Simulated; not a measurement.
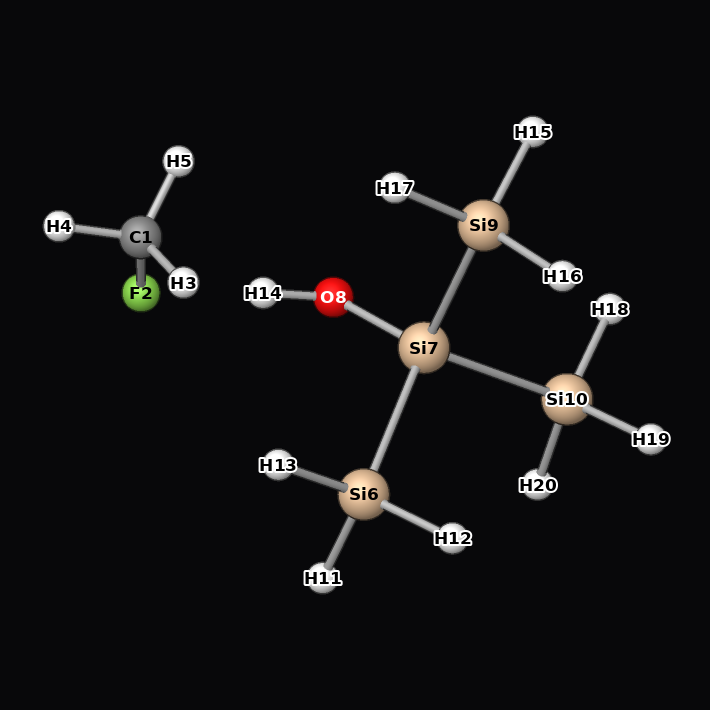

The questions are on Mulliken charges. Computed geometry: PBE0-D4/def2-TZVP optimisation. No frequency run is at hand to confirm it as a minimum. Method: RKS PBE0-D4/def2-TZVP.

**Which atom carries the highest charge (most positive or least negative)?**

Si7 (0.34 e).

**And the lowest?**

O8 (−0.52 e).

Give the Mulliken charges atom by atom.

```csv
atom,value (e)
C1,−0.14
F2,−0.25
H3,0.13
H4,0.14
H5,0.14
Si6,−0.03
Si7,0.34
O8,−0.52
Si9,−0.03
Si10,0.00
H11,0.00
H12,−0.01
H13,−0.03
H14,0.33
H15,−0.01
H16,−0.01
H17,−0.03
H18,−0.01
H19,−0.01
H20,−0.01
```

Mulliken values depend strongly on the basis set and can even reverse the polarity of a bond.

Time and hardware: the PBE0-D4/def2-TZVP relaxation behind this (20 atoms in its input) took 1.9 min of wall time on one NVIDIA H100 GPU, with 4 threads (processor not recorded). The GPU was shared with other jobs. The program was a development build.
